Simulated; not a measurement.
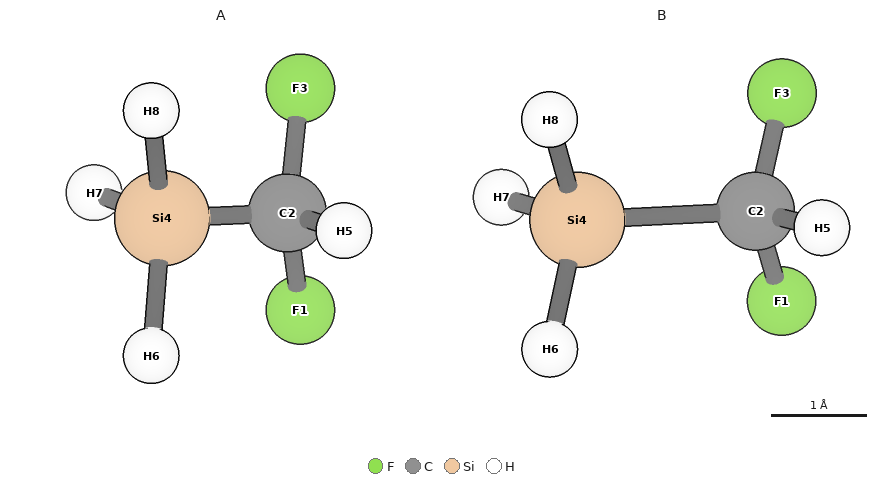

Two geometries of CH4F2Si, drawn at one scale. One is the start of a relaxation, the other its converged end. A ball-and-stick model, seen at a tilt.

Method: RKS PBE-D4/def2-SVP. Settings: force threshold 0.03 eV/Å; at most 250 steps.

Which one is relaxed?

Answer. Structure B is the relaxed one. After 6 geometry steps the energy has fallen by 777.1 kJ/mol. Largest force component: 35 eV/Å at the start, 0.018 eV/Å at the end. The largest moves after the best rigid fit, 0.46 Å, are those of H6 and H8. Largest moves by element: H 0.46 Å, F 0.44 Å, C 0.30 Å, Si 0.28 Å. Some distances before and after: C2–Si4 1.350 → 1.934 Å, F1–Si4 2.152 → 2.718 Å, Si4–H7 1.568 → 1.500 Å, Si4–H6 1.549 → 1.502 Å. Among the angles between lasting bonds that change: C2–Si4–H6 100.7° → 108.7°, F1–C2–Si4 102.1° → 109.3°, F1–C2–H5 113.9° → 107.6°.

Timing: the run behind this (8 atoms in its input) took 8.5 s on 2 threads of Arm Neoverse V2. The command was `dft run in.yaml --threads 2 --pin off --events-out ev --progress --plain --max-ram 4352MiB`. The host was shared, so the time is rough. The program was a development build.
